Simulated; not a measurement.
C2H7ClGe: several calculations on one system

Part 1: Relaxation

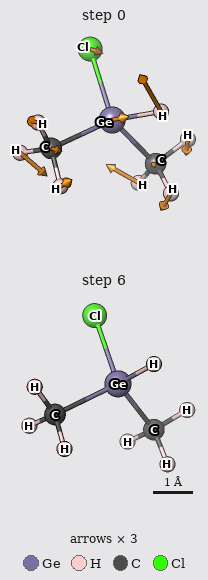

The structure of C2H7ClGe before (top) and after (bottom) a relaxation, at one scale. The orange arrows give the displacements, magnified 3 times.

Style: ball-and-stick. Shown at a tilt.

The run was meant to prepare an end point of a later path (reaction) calculation, from a guessed geometry; whether the relaxed structure still is that end point isn't judged here.

Level of theory: RKS B3LYP-D4/def2-SVP. Settings: no spin polarisation; force threshold 0.03 eV/Å; at most 50 steps.

**Summarise the run.**

After 6 geometry steps the energy has fallen by 41.3 kJ/mol. The largest force component goes from 1.2 to 0.0037 eV/Å. An H atom moves most after the best rigid fit: 0.55 Å. By element the largest moves are H 0.55 Å, Ge 0.19 Å, Cl 0.12 Å, C 0.11 Å. Near-neighbour distances that change, for instance: C–Ge 1.942 → 1.956 Å, Cl–Ge 2.185 → 2.197 Å, Ge–H 1.533 → 1.544 Å. Among the angles between lasting bonds that change: H–Ge–C 84.8° → 111.9°, Ge–C–H 119.1° → 109.8°, C–Ge–C 120.2° → 112.6°.

Part 2: Relaxation

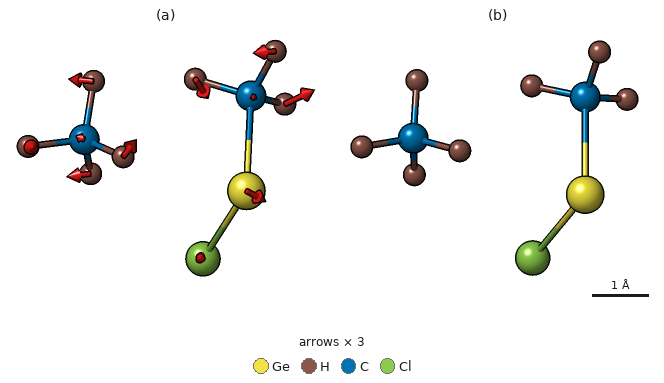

The structure of C2H7ClGe before (left) and after (right) a relaxation, at one scale. The red arrows give the displacements, magnified 3 times.

Style: ball-and-stick. Shown at a tilt.

The run was meant to prepare an end point of a later path (reaction) calculation, from a guessed geometry; whether the relaxed structure still is that end point isn't judged here.

Computed with an electronic-structure code, RKS B3LYP-D4/def2-SVP.

Input
```yaml
crystal:
  periodic: [false, false, false]
  atoms:
    - { symbol: Ge, position_ang: [-1.065961, 0.200648, 0.458933] }
    - { symbol: H, position_ang: [1.426585, 0.06005, 1.614288] }
    - { symbol: C, position_ang: [2.075634, -0.082872, 0.731912] }
    - { symbol: H, position_ang: [2.105185, -1.147881, 0.463657] }
    - { symbol: H, position_ang: [1.71368, 0.512636, -0.118354] }
    - { symbol: H, position_ang: [3.088069, 0.256306, 1.000903] }
    - { symbol: Cl, position_ang: [-0.785015, 1.601134, -1.260449] }
    - { symbol: C, position_ang: [-0.912439, -1.488734, -0.626056] }
    - { symbol: H, position_ang: [-1.086899, -2.383915, 0.003043] }
    - { symbol: H, position_ang: [-1.659972, -1.460881, -1.445493] }
    - { symbol: H, position_ang: [0.089134, -1.56009, -1.086584] }
basis:
  gaussian: { orbitals: def2-SVP }
hamiltonian:
  xc: b3lyp
  dispersion: d4
relax:
  f_tol: 0.03
  max_steps: 50
```

Run as
```bash
dft run input.yaml --threads 4 --pin off --max-ram 5120MiB --backend cpu --events-out ev --progress --plain --runs-dir out
```

What changed between the two?

The atom that moves furthest after the best rigid fit is H10 (0.23 Å). Largest moves by element: H 0.23 Å, Ge 0.17 Å, Cl 0.08 Å, C 0.07 Å. Some distances before and after: Ge1–C8 2.014 → 2.005 Å, C8–H9 1.108 → 1.102 Å. Over 8 accepted moves (9 points after the start) the energy falls by 0.51 kcal/mol. Largest force component: 0.15 eV/Å at the start, 0.028 eV/Å at the end. The line search rejected the trial step at point 2 of the run, counted from 0. Cost: 15 s on 4 threads of Arm Neoverse V2 (shared host), peak memory 0.28 GiB.

Limits of the set-up: the start holds two separate molecules, 2.6 Å apart at their closest, whose relative position is a soft coordinate.

Part 3: Path

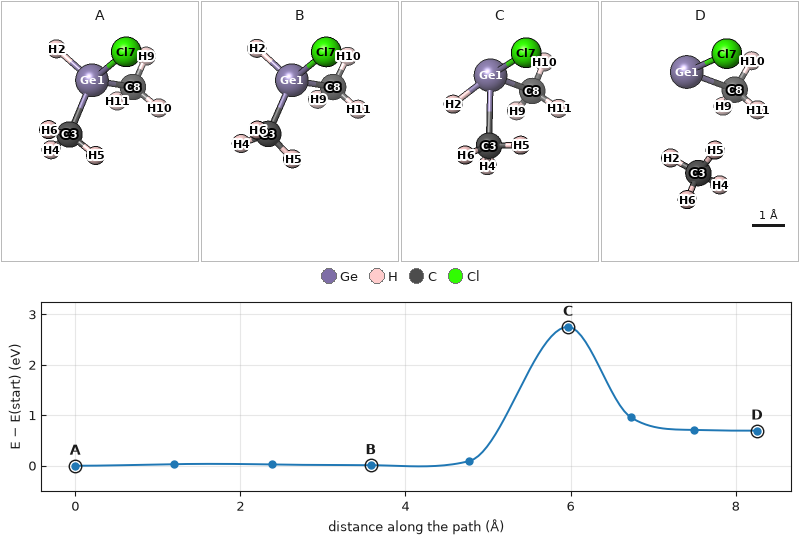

A nudged-elastic-band calculation for C2H7ClGe. Images are numbered from 0 (start) to 8 (end). Frames A to D are images 0, 3, 5, 8. A ball-and-stick model, seen from a free direction.

The calculation used an electronic-structure code, RKS B3LYP-D4/def2-SVP. Set-up: 7 movable images; climbing image; force threshold 0.05 eV/Å; iteration limit 60; starting path through a guess of the saddle point.

### Read off the barrier and say what moves.

The path has more than one stage, and so few images may leave a stage unresolved. Breaking: Ge1–C3 (1.96 → 2.34 at the top → 3.39 Å), Ge1–H2 (1.54 → 1.55 at the top → 2.83 Å). Forming: H2–C3 (2.91 → 1.76 at the top → 1.10 Å). The energy climbs by 2.75 eV to image 5 and then falls by 2.06 eV, so the end point sits at +0.70 eV. The band converged in 14 iterations. The largest component of the band force went from 4.4 to 0.03 eV/Å. The climbing image converged on the top of the path. Its vibrational analysis gives one imaginary mode (1140i cm⁻¹), as a transition state must have.

The run took 2.4 min on 4 threads of Arm Neoverse V2, with other jobs on the host, peak memory 0.29 GiB.
